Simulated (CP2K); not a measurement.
# C2H4BN (SMILES B1C=NC1) at PM3

Aim: the energy difference between two shapes of C2H4BN at PM3, from 2 runs. 

The calculation is run with CP2K 2026.2.

3 further runs of the same task are left out: 2 that didn't finish, 1 set aside as unsound or not needed.

## (1) The system as given

C2H4BN: 8 atoms, total charge 0, spin state singlet. SMILES: `B1C=NC1`. The shape is that of a GFN2-xTB optimisation.

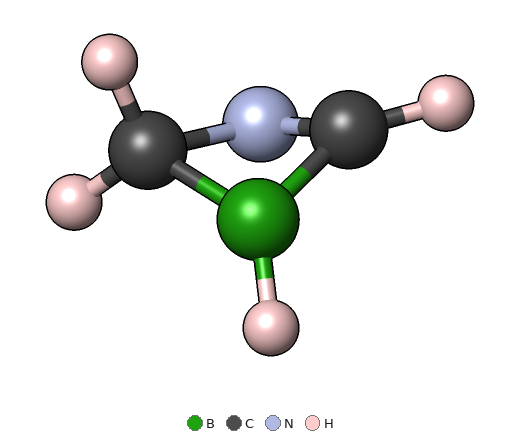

The structure, seen from a chosen angle (boron green, carbon dark grey, nitrogen light blue, hydrogen pink).

## (2) Energy and forces at PM3

Input file molecule.inp:

```
&GLOBAL
  PROJECT molecule
  RUN_TYPE ENERGY_FORCE
  PRINT_LEVEL MEDIUM
&END

&FORCE_EVAL
  METHOD QS
  &DFT
    CHARGE 0
    MULTIPLICITY 1
    &QS
      METHOD PM3
      EPS_DEFAULT 1.0E-10
      &SE
        &COULOMB
          CUTOFF [angstrom] 50
          RC_RANGE [angstrom] 0
        &END
        &EXCHANGE
          CUTOFF [angstrom] 50
          RC_RANGE [angstrom] 0
        &END
      &END
    &END
    &POISSON
      PERIODIC NONE
      POISSON_SOLVER ANALYTIC
    &END
    &SCF
      SCF_GUESS ATOMIC
      EPS_SCF 1.0E-07
      MAX_SCF 40
      &OT ON
        MINIMIZER DIIS
        PRECONDITIONER FULL_SINGLE_INVERSE
      &END
      &OUTER_SCF
        EPS_SCF 1.0E-07
        MAX_SCF 8
      &END
    &END
    &PRINT
      &MOMENTS
        PERIODIC F
        REFERENCE COM
        MAX_MOMENT 1
      &END
      &MO_CUBES
        NLUMO 1
        NHOMO -1
        WRITE_CUBE F
      &END
      &HIRSHFELD OFF
      &END
    &END
  &END
  &SUBSYS
    &CELL
      ABC [angstrom] 14.1 15.3 14.4
      PERIODIC NONE
    &END
    &COORD
      UNIT bohr
      B     -0.4072738     1.1087779    -1.2524916
      C      0.9281390     1.7143028     1.1882031
      N      0.0918596    -0.4823526     1.8800129
      C     -0.0669152    -1.7702387    -0.5556551
      H     -2.1732795     2.1047959    -2.1112398
      H      1.5289963     3.1446743     2.5026588
      H      1.7124887    -2.6971116    -0.9714515
      H     -1.6140151    -3.1228291    -0.6800368
    &END
    &TOPOLOGY
      &CENTER_COORDINATES
      &END
    &END
  &END
  &PRINT
    &FORCES ON
    &END
  &END
&END
```

Command:

```
$ OMP_NUM_THREADS=1 cp2k.psmp -i molecule.inp -o molecule.out
```

Log:

```text
CP2K| version string:                                       CP2K version 2026.2
[...]
 GLOBAL| Method name                                                        CP2K
[...]
 GLOBAL| Run type                                                   ENERGY_FORCE
[...]
                             - Atoms:                                          8
[...]
                             - Spherical basis functions:                     20
[...]
 Number of electrons:                                                         20
[...]
     1 OT DIIS     0.80E-01    0.0     0.32824563       -14.6446255001 -1.46E+01
[...]
    22 OT DIIS     0.80E-01    0.0     0.00000009       -18.9781500490 -5.22E-13
  *** SCF run converged in    22 steps ***
  Core-core repulsion energy [eV]:                           1119.74368394863768
  Core Hamiltonian energy [eV]:                              -789.86014233244578
  Two-electron integral energy [eV]:                        -1692.61053497559556
  Electronic energy [eV]:                                   -1636.16540982024367
  Total energy [eV]:                                         -516.42172587160564
  Atomic reference energy [eV]:                               519.11978626283769
  Heat of formation [kcal/mol]:                                62.21875563493678
[...]
 SE_DIPOLE| Moment [Debye]         -0.51733707      -0.55535040       1.39456731
 SE_DIPOLE| Derivative [a.u.]       0.00000000       0.00000000       0.00000000
 *** WARNING in qs_scf_post_se.F:140 :: Printing of MO cube files not ***
 *** implemented for Semi-Empirical method.                           ***
 ENERGY| Total FORCE_EVAL ( QS ) energy [hartree]            -18.978150049035005
 FORCES| Atomic forces [hartree/bohr]
 FORCES|   Atom     x               y               z               |f|
 FORCES|      1 -1.77041064E-03 -2.94069143E-03 -1.17706767E-02   1.22609482E-02
 FORCES|      2  1.02157106E-02  3.29361418E-02  1.24826989E-02   3.66738047E-02
 FORCES|      3  6.36480596E-03 -2.61655434E-02  3.45382303E-02   4.37953852E-02
 FORCES|      4 -1.34189802E-02 -1.37272381E-02 -1.16088328E-02   2.24337045E-02
 FORCES|      5 -5.11430503E-03  7.26211860E-03 -1.37227800E-02   1.63465340E-02
 FORCES|      6  9.19953920E-04  7.65115341E-03 -3.15443482E-04   7.71271472E-03
 FORCES|      7  6.51753765E-03 -3.58043999E-03 -6.64285147E-03   9.97122476E-03
 FORCES|      8 -3.71431225E-03 -1.43550085E-03 -2.96034474E-03   4.96189673E-03
 FORCES| Sum    -1.11022302E-16  0.00000000E+00 -1.66533454E-16
 FORCES| Total atomic force                                       2.00148302E-16
[...]
```

Wall time 0.73 s (1 thread of Arm Neoverse V1, shared host).

## (3) The distorted shape at the same level

Input file gas.inp:

```
&GLOBAL
 PROJECT gas
 RUN_TYPE ENERGY_FORCE
 PRINT_LEVEL MEDIUM
&END GLOBAL

&FORCE_EVAL
 METHOD QS
 &DFT
  CHARGE 0
  MULTIPLICITY 1
  &QS
   METHOD PM3
   EPS_DEFAULT 1.0E-10
   &SE
    &COULOMB
     CUTOFF [angstrom] 50
     RC_RANGE [angstrom] 0
    &END COULOMB
    &EXCHANGE
     CUTOFF [angstrom] 50
     RC_RANGE [angstrom] 0
    &END EXCHANGE
   &END SE
  &END QS
  &POISSON
   PERIODIC NONE
   POISSON_SOLVER ANALYTIC
  &END POISSON
  &SCF
   SCF_GUESS ATOMIC
   EPS_SCF 1.0E-07
   MAX_SCF 40
   &OT ON
    MINIMIZER DIIS
    PRECONDITIONER FULL_SINGLE_INVERSE
   &END OT
   &OUTER_SCF
    EPS_SCF 1.0E-07
    MAX_SCF 8
   &END OUTER_SCF
  &END SCF
  &PRINT
   &MOMENTS
    PERIODIC F
    REFERENCE COM
    MAX_MOMENT 1
   &END MOMENTS
   &MO_CUBES
    NLUMO 1
    NHOMO -1
    WRITE_CUBE F
   &END MO_CUBES
   &HIRSHFELD OFF
   &END HIRSHFELD
  &END PRINT
 &END DFT
 &SUBSYS
  &CELL
   ABC [angstrom] 14.1 15.4 14.5
   PERIODIC NONE
  &END CELL
  &COORD
   UNIT bohr
   B     -0.4395900     1.0560545    -1.2616341
   C      0.9050617     1.7197849     1.1663975
   N      0.0825243    -0.5013198     1.8928120
   C     -0.1329025    -1.7759306    -0.5042696
   H     -2.2724694     2.0772172    -2.1069445
   H      1.5358957     3.2029403     2.5249991
   H      1.6790500    -2.7151604    -1.0181731
   H     -1.5927084    -3.1633411    -0.6594029
  &END COORD
  &TOPOLOGY
   &CENTER_COORDINATES
   &END CENTER_COORDINATES
  &END TOPOLOGY
 &END SUBSYS
 &PRINT
  &FORCES ON
  &END FORCES
 &END PRINT
&END FORCE_EVAL
```

Command:

```
$ OMP_NUM_THREADS=1 cp2k.psmp -i gas.inp -o gas.out
```

Log:

```text
CP2K| version string:                                       CP2K version 2026.2
[...]
 GLOBAL| Method name                                                        CP2K
[...]
 GLOBAL| Run type                                                   ENERGY_FORCE
[...]
                             - Atoms:                                          8
[...]
                             - Spherical basis functions:                     20
[...]
 Number of electrons:                                                         20
[...]
     1 OT DIIS     0.80E-01    0.0     0.32791529       -14.6633488242 -1.47E+01
[...]
    23 OT DIIS     0.80E-01    0.0     0.00000009       -18.9769623970 -6.11E-13
  *** SCF run converged in    23 steps ***
  Core-core repulsion energy [eV]:                           1117.31161490075488
  Core Hamiltonian energy [eV]:                              -789.47042780046127
  Two-electron integral energy [eV]:                        -1688.46119063082187
  Electronic energy [eV]:                                   -1633.70102311587220
  Total energy [eV]:                                         -516.38940821511721
  Atomic reference energy [eV]:                               519.11978626283769
  Heat of formation [kcal/mol]:                                62.96401855725147
[...]
 SE_DIPOLE| Moment [Debye]         -0.55472608      -0.52162064       1.46146280
 SE_DIPOLE| Derivative [a.u.]       0.00000000       0.00000000       0.00000000
 *** WARNING in qs_scf_post_se.F:140 :: Printing of MO cube files not ***
 *** implemented for Semi-Empirical method.                           ***
 ENERGY| Total FORCE_EVAL ( QS ) energy [hartree]            -18.976962396960587
 FORCES| Atomic forces [hartree/bohr]
 FORCES|   Atom     x               y               z               |f|
 FORCES|      1 -1.73174021E-02  1.45926277E-02 -1.53390043E-02   2.73518236E-02
 FORCES|      2  1.18047462E-02  2.97389600E-02  3.10159067E-02   4.45616903E-02
 FORCES|      3  1.17927448E-02 -1.93077769E-03  3.93099023E-02   4.10860700E-02
 FORCES|      4  1.50412469E-02 -2.77210989E-02 -2.84270271E-02   4.24593252E-02
 FORCES|      5  7.55961320E-03 -3.41022156E-04 -8.00094977E-03   1.10126856E-02
 FORCES|      6 -6.50396622E-03 -9.25455533E-03 -1.62881376E-02   1.98305773E-02
 FORCES|      7 -5.85625582E-03  4.19890222E-03 -1.14858225E-03   7.29696877E-03
 FORCES|      8 -1.65207269E-02 -9.28303583E-03 -1.12210804E-03   1.89833690E-02
 FORCES| Sum     5.55111512E-17  2.22044605E-16  8.04911693E-16
 FORCES| Total atomic force                                       8.36820248E-16
[...]
```

Run time: 0.85 s. Hardware: 1 thread of Arm Neoverse V1, shared host.

## (4) What came out

Level: PM3.

| quantity | value |
| --- | --- |
| first shape: total energy | -18.97815 Eh |
| first shape: dipole moment | 1.59 D |
| first shape: heat of formation at this unrelaxed shape | 62.2 kcal/mol |
| first shape: largest force on an atom | 2.252 eV/Å |
| distorted shape: total energy | -18.97696 Eh |
| distorted shape: dipole moment | 1.65 D |
| distorted shape: heat of formation at this unrelaxed shape | 63.0 kcal/mol |
| distorted shape: largest force on an atom | 2.291 eV/Å |
| energy change with the atoms displaced | 0.032 eV |

In words: With the atoms displaced the energy rises by 0.03 eV (0.7 kcal/mol). The first shape isn't relaxed at this level, so the change isn't measured from a minimum. The largest force (first shape) is 2.25 eV/Å: the shape isn't a stationary point for this species at this level.
